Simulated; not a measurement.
ClH₆Si₃···H₃Si···H···F

```yaml
atoms:
  - { symbol: Si, position_ang: [-0.2270, 0.5861, 0.0475] }
  - { symbol: Si, position_ang: [2.1901, -0.2826, 0.5480] }
  - { symbol: Si, position_ang: [-0.3141, -0.1382, -2.1734] }
  - { symbol: Si, position_ang: [-2.2760, 0.1577, 1.1119] }
  - { symbol: Cl, position_ang: [0.0909, 2.6316, 0.1352] }
  - { symbol: H, position_ang: [0.5459, -0.4197, 1.3322] }
  - { symbol: F, position_ang: [1.2082, -1.1447, 1.9985] }
  - { symbol: H, position_ang: [3.1630, 0.1588, 1.5701] }
  - { symbol: H, position_ang: [2.4224, -1.5796, -0.1222] }
  - { symbol: H, position_ang: [2.3564, 0.7450, -0.5351] }
  - { symbol: H, position_ang: [-1.4143, 0.5824, -2.8666] }
  - { symbol: H, position_ang: [0.9733, 0.1244, -2.8656] }
  - { symbol: H, position_ang: [-0.6026, -1.5978, -2.1750] }
  - { symbol: H, position_ang: [-2.5329, -1.3058, 1.0589] }
  - { symbol: H, position_ang: [-2.2136, 0.6042, 2.5277] }
  - { symbol: H, position_ang: [-3.3697, 0.8781, 0.4079] }
```

A transition-state structure; geometry: PBE0-D4/def2-TZVP.

The calculation used RKS PBE0-D4/def2-TZVPP.

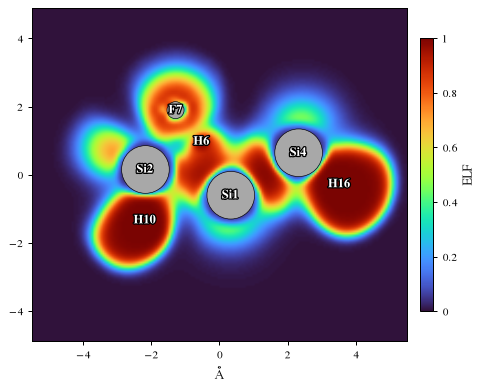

Figure 1. ELF on the plane of atoms Si1, Si4 and H16. Grey discs cover the atomic cores.

Q: Describe what can be read from this map.

A: The plane passes through Si, H and F nuclei. F7···H6 (1.19 Å): the ELF climbs to about 0.95 towards the hydrogen, whose own shell it is. Si–Si (2.35 Å): the ELF peaks at about 1 between the atoms, as expected for a covalent bond. Si–H (1.50 Å): the ELF climbs to about 1 towards the hydrogen.

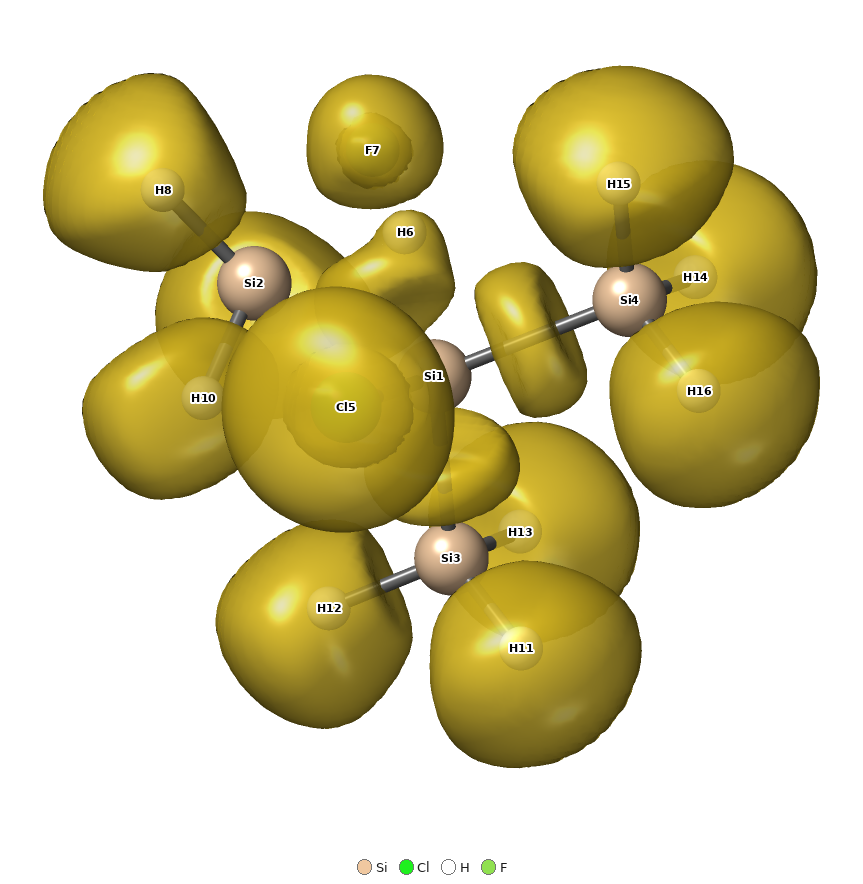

Figure 2. Isosurface of the electron localisation function at 0.75 (yellow), seen at a tilt. Only the valence region is drawn (cores and ρ < 0.01 e/Å³ removed).

Q: Where are the electrons localised?

A: At this value the surface marks out two regions between bonded Si–Si atoms (shared pairs), nine regions around hydrogen nuclei, one region on Cl in which the atom's valence shell and bonds are merged, one region wrapped around F (its valence shell) and one joined region spread over several atoms (H, Si), in which their bonds and any lone pairs are merged.


 Si–Cl (2.07 Å): the ELF peaks at about 0.85 between the atoms; a polar covalent bond.

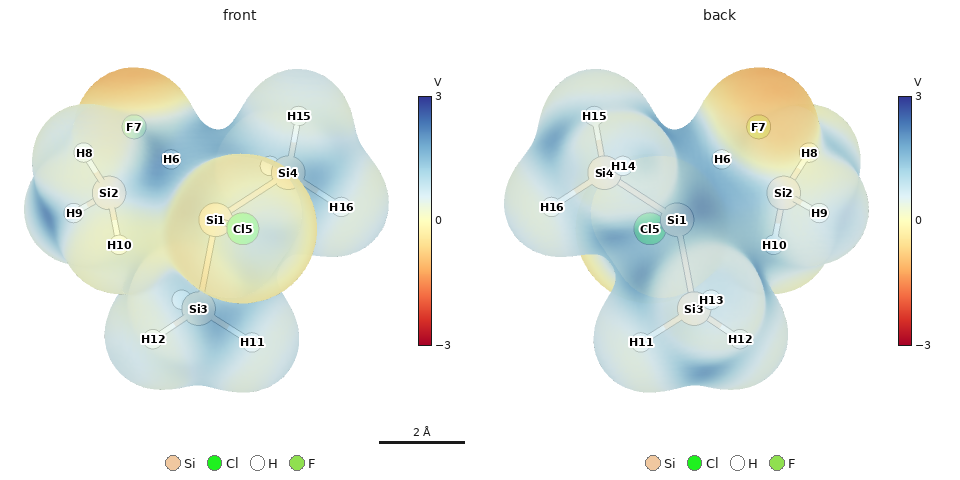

Figure 3. The electrostatic potential painted on the density surface at 0.004 e/bohr³, seen from the front and from behind; red is negative and blue positive.

Q: Describe the electrostatic potential map.

A: The most negative region (about −1.0 V) lies over F7, the most positive (about +2.0 V) over Si1 and Si2. Cl5 shows a σ-hole: about +0.5 V at the tip opposite its bond, against about −0.1 V on its flanks.

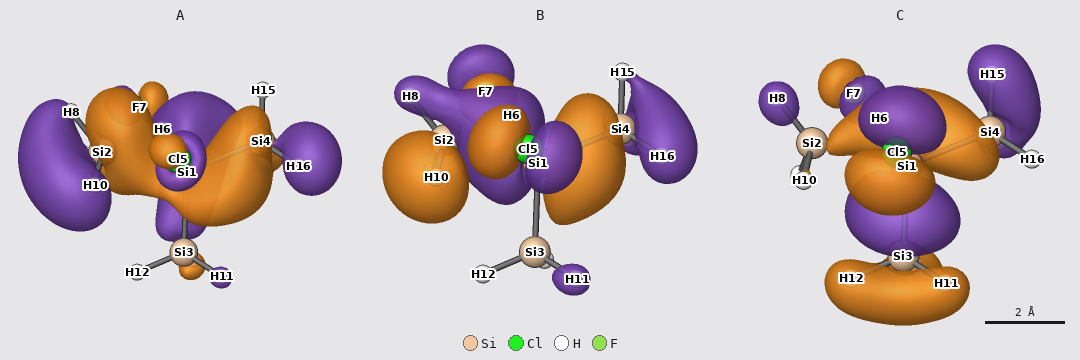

Figure 4. Three frontier orbitals at ±0.06 Å⁻³ᐟ² (orange and purple are the two phases), in no order.

Q: Which picture is the HOMO−1, the HOMO and the LUMO?

A: C is the HOMO−1 (−8.01 eV). By Hirshfeld shares it lies mainly on Si1 (about 25 %), Si3 (about 25 %), Cl5 (about 20 %) and Si4 (about 10 %). B is the HOMO (−7.59 eV). By Hirshfeld shares it lies mainly on Si1 (about 25 %), Si2 (about 15 %), Si4 (about 15 %), F7 (about 15 %), H10 (about 10 %) and Cl5 (about 10 %). A is the LUMO (−1.52 eV). It lies mainly on Si2 (about 30 %), Si1 (about 25 %), Si4 (about 15 %) and H6 (about 5 %).

Q: What is the HOMO–LUMO gap?

A: 6.07 eV between the orbital energies.

Time and hardware: the PBE0-D4/def2-TZVPP run behind this (16 atoms in its input) took 2.3 s of wall time on one NVIDIA H100 GPU, with 4 threads of AMD EPYC 7R13. Command: `dft run in.yaml --threads 4 --pin off --events-out ev --progress --plain --max-ram 46080MiB --backend cuda --devices 0, --max-vram 37GiB`. The host and GPU were shared with other jobs. The program was a development build.
